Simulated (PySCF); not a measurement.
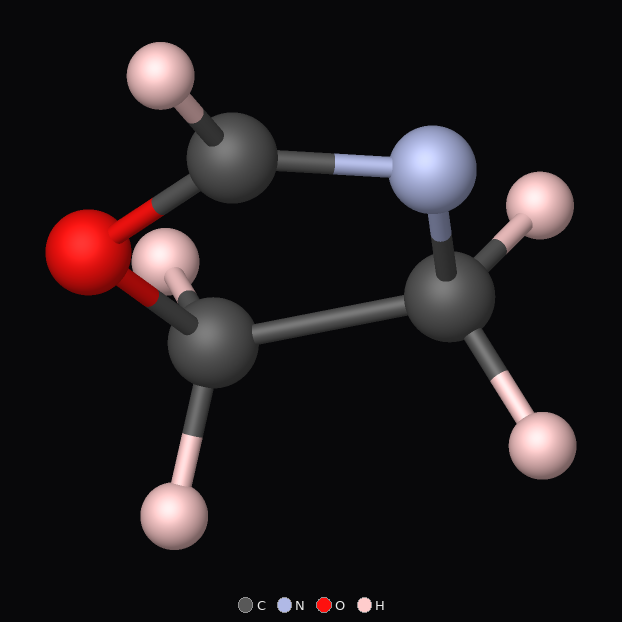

The picture comes from a calculation with PySCF.

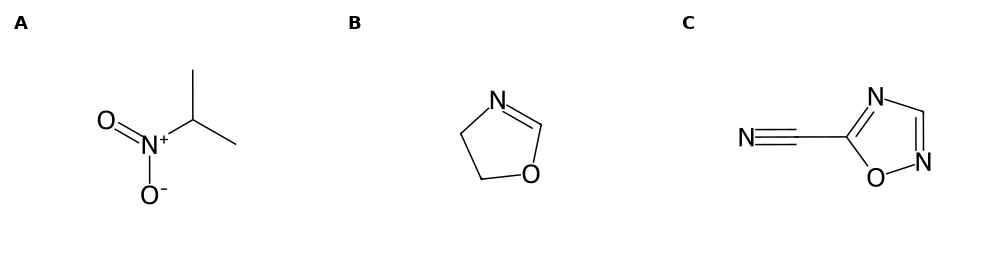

Which structural formula matches the 3D model?

B, `C1=NCCO1`.

Run times: 3 timed runs behind this (inputs of 8 to 13 atoms) took 16 to 36 s of wall time each, on one thread of Arm Neoverse V2 or Intel Xeon Platinum 8259CL. The hosts were shared, so the times are rough.
